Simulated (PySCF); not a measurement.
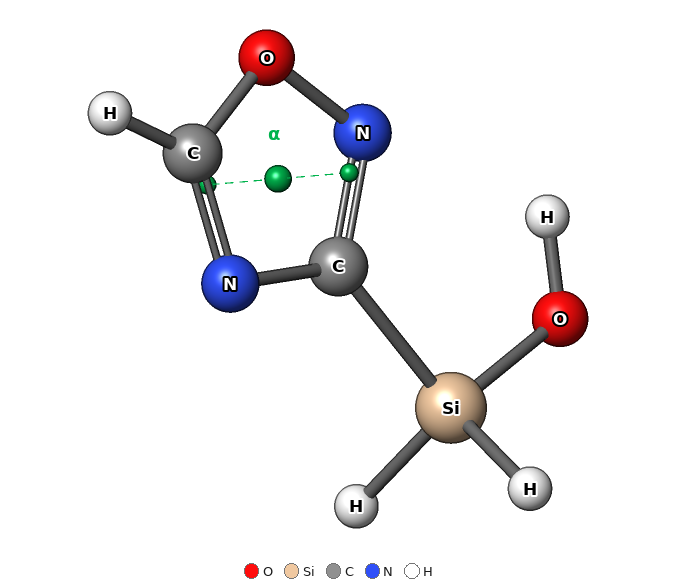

The small points mark where nucleus-independent chemical shifts (NICS) were computed: at the centre of each lettered ring and 1 Å above and below it. The computed structure is the end point of a PBE0-D3(BJ)/def2-SVP optimisation. No frequency run is at hand to confirm it as a minimum. Properties computed with GIAO PBE0/aug-cc-pVDZ NMR shielding, non-relativistic, gas phase (PySCF 2.14.0).

Give NICS(0), NICS(1) and the out-of-plane component NICS(1)zz for each ring (means of the two sides).

```csv
ring,members,NICS(0),NICS(1),NICS(1)zz
α,C2N2O,−11.2,−10.6,−30.2
```

Values in ppm.

> What do the values say about the ring currents?

Ring α: diatropic, as in an aromatic ring. NICS is one index among several.

Cost: the PBE0/aug-cc-pVDZ NMR shielding run behind this (11 atoms in its input) took 28 s of wall time on one thread of Arm Neoverse V1, with a peak memory of 0.91 GiB. The host was shared with other jobs.
